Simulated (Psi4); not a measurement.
# M06-2X/aug-cc-pVDZ (density fitting with cc-pvqz-jkfit, sweep point 5) run of [C3H5]+ (SMILES C=C[CH2+])

What is the vertical electron affinity of [C3H5]+ at M06-2X/aug-cc-pVDZ (density fitting with cc-pvqz-jkfit, sweep point 5)? 

Program for the calculation: Psi4 1.11.

4 further runs of the same task are left out: 2 that didn't finish, 2 set aside as unsound or not needed.

## (1) The structure to begin with

[C3H5]+: 8 atoms, total charge +1, spin state singlet. As SMILES, `C=C[CH2+]`. The coordinates come from a GFN2-xTB relaxation. This is one conformer, not always the lowest.

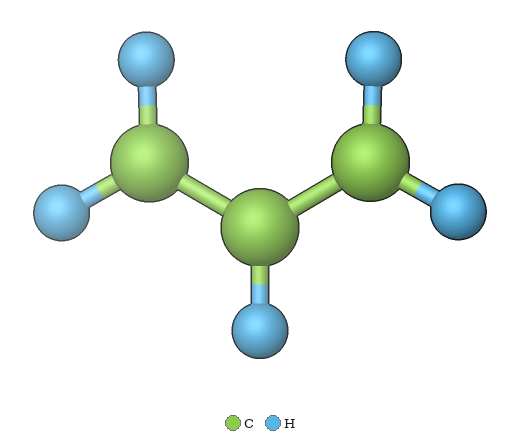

Viewed from a chosen angle; carbon green, hydrogen blue.

## (2) The energy at M06-2X/aug-cc-pVDZ (density fitting with cc-pvqz-jkfit, sweep point 5)

Input file c3h5.dat:

```
memory 1600 mb

molecule system {
  1 1
  C     -0.431680     0.929200    -0.640040
  C      0.288370     0.270730     0.333130
  C      0.246320    -1.103190     0.426060
  H     -1.045870     0.390100    -1.354500
  H     -0.408640     2.010450    -0.726290
  H      0.892890     0.839450     1.032560
  H     -0.348010    -1.700610    -0.257880
  H      0.806630    -1.636120     1.186960
  units angstrom
  symmetry c1
}

set globals {
  basis                aug-cc-pVDZ
  reference            rks
  puream               true
  scf_type             df
  dft_radial_points    99
  dft_spherical_points 590
  df_basis_scf         cc-pvqz-jkfit
}

E, wfn = energy('m06-2x', return_wfn=True)
print_variables()
```

Run with:

```sh
$ psi4 c3h5.dat c3h5.out -n 1
```

c3h5.out:

```text
[...]
  Running in c1 symmetry.
[...]
  Nuclear repulsion =   65.336714178785371
[...]
  Multiplicity = 1
[...]
  Nalpha       = 11
  Nbeta        = 11
[...]
    Number of basis functions: 114
[...]
   @DF-RKS iter   1:  -116.81876026101745   -3.30026e-01   3.56152e-03 DIIS/ADIIS
[...]
   @DF-RKS iter   8:  -116.90974754052417   -7.84303e-09   3.98291e-07 DIIS
[...]
    Orbital Energies [Eh]
    ---------------------
    Doubly Occupied:
       1A    -10.866757     2A    -10.866613     3A    -10.809925
       4A     -1.171119     5A     -1.034541     6A     -0.896385
       7A     -0.816166     8A     -0.772310     9A     -0.708689
      10A     -0.681408    11A     -0.626355
[...]
  @DF-RKS Final Energy:  -116.90974754052417
   => Energetics <=
    Nuclear Repulsion Energy =             65.3367141787853711
    One-Electron Energy =                -278.9825899685401964
    Two-Electron Energy =                 105.2691837233948036
    DFT Exchange-Correlation Energy =      -8.5330554741641436
    Empirical Dispersion Energy =           0.0000000000000000
    VV10 Nonlocal Energy =                  0.0000000000000000
    Total Energy =                       -116.9097475405241653
[...]
 Multipole Moments:
 ------------------------------------------------------------------------------------
     Multipole            Electronic (a.u.)      Nuclear  (a.u.)        Total (a.u.)
 ------------------------------------------------------------------------------------
 L = 1.  Multiply by 2.5417464519 to convert [e a0] to [Debye]
 Dipole X            :          0.0808748           -0.2258884           -0.1450136
 Dipole Y            :          0.0768024           -0.2121385           -0.1353361
 Dipole Z            :          0.0936954           -0.2612909           -0.1675955
 Magnitude           :                                                    0.2596788
[...]
```

It took 26 s on 1 thread of Intel Xeon 6975P-C (Granite Rapids), shared host; peak memory 1.2 GiB.

## (3) Doublet neutral C3H5

Input file calc.dat:

```
memory 1600 mb

molecule molecule1 {
  0 2
  C     -0.431680     0.929200    -0.640040
  C      0.288370     0.270730     0.333130
  C      0.246320    -1.103190     0.426060
  H     -1.045870     0.390100    -1.354500
  H     -0.408640     2.010450    -0.726290
  H      0.892890     0.839450     1.032560
  H     -0.348010    -1.700610    -0.257880
  H      0.806630    -1.636120     1.186960
  symmetry c1
}

set basis aug-cc-pVDZ
set reference uks
set puream true
set scf_type df
set dft_radial_points 99
set dft_spherical_points 590
set df_basis_scf cc-pvqz-jkfit
set maxiter 150

energy("m06-2x")
```

Run with:

```sh
$ psi4 -n 1 calc.dat calc.out
```

calc.out:

```text
[...]
  Running in c1 symmetry.
[...]
  Nuclear repulsion =   65.336714178785371
[...]
  Multiplicity = 2
[...]
  Nalpha       = 12
  Nbeta        = 11
[...]
    Number of basis functions: 114
[...]
   @DF-UKS iter   1:  -116.97673056335853   -4.87996e-01   5.44415e-03 DIIS/ADIIS
[...]
   @DF-UKS iter   8:  -117.20418975391799   -4.16653e-07   7.39040e-07 DIIS
[...]
   @S^2 Observed:                7.806237004E-01
[...]
    Orbital Energies [Eh]
    ---------------------
    Alpha Occupied:
       1A    -10.555274     2A    -10.554394     3A    -10.554003
       4A     -0.900801     5A     -0.769167     6A     -0.639979
       7A     -0.554303     8A     -0.505542     9A     -0.442655
      10A     -0.429255    11A     -0.390134    12A     -0.242953
    Alpha Virtual:
      13A      0.000156    14A      0.012514    15A      0.013392
      16A      0.038463    17A      0.040396    18A      0.043648
      19A      0.076559    20A      0.089725    21A      0.099962
      22A      0.101093    23A      0.107800    24A      0.117280
      25A      0.126025    26A      0.129582    27A      0.131690
[...]
  @DF-UKS Final Energy:  -117.20418975391799
   => Energetics <=
    Nuclear Repulsion Energy =             65.3367141787853711
    One-Electron Energy =                -285.2161827959263860
    Two-Electron Energy =                 111.3642649912431608
    DFT Exchange-Correlation Energy =      -8.6889861280201313
    Empirical Dispersion Energy =           0.0000000000000000
    VV10 Nonlocal Energy =                  0.0000000000000000
    Total Energy =                       -117.2041897539179871
[...]
 Multipole Moments:
 ------------------------------------------------------------------------------------
     Multipole            Electronic (a.u.)      Nuclear  (a.u.)        Total (a.u.)
 ------------------------------------------------------------------------------------
 L = 1.  Multiply by 2.5417464519 to convert [e a0] to [Debye]
 Dipole X            :          0.2321950           -0.2258884            0.0063066
 Dipole Y            :          0.2180993           -0.2121385            0.0059608
 Dipole Z            :          0.2684855           -0.2612909            0.0071946
 Magnitude           :                                                    0.0112724
[...]
```

Wall time 39 s (1 thread of Intel Xeon 6975P-C (Granite Rapids), shared host); peak memory 1.2 GiB.

## (4) What came out

Level: M06-2X/aug-cc-pVDZ (density fitting with cc-pvqz-jkfit, sweep point 5).

| quantity | value |
| --- | --- |
| singlet [C3H5]+: total energy | -116.90975 Eh |
| singlet [C3H5]+: HOMO energy | -17.04 eV |
| singlet [C3H5]+: LUMO energy | -9.32 eV |
| singlet [C3H5]+: HOMO–LUMO gap | 7.72 eV |
| doublet neutral C3H5: total energy | -117.20419 Eh |
| doublet neutral C3H5: dipole moment | 0.03 D |
| doublet neutral C3H5: HOMO energy (highest over α and β) | -6.61 eV |
| doublet neutral C3H5: LUMO energy (lowest over α and β) | -1.27 eV |
| doublet neutral C3H5: ⟨S²⟩ | 0.781 |
| vertical electron affinity (to the doublet neutral) | 8.012 eV |

At fixed nuclei the extra electron is bound by 8.01 eV (773 kJ/mol).
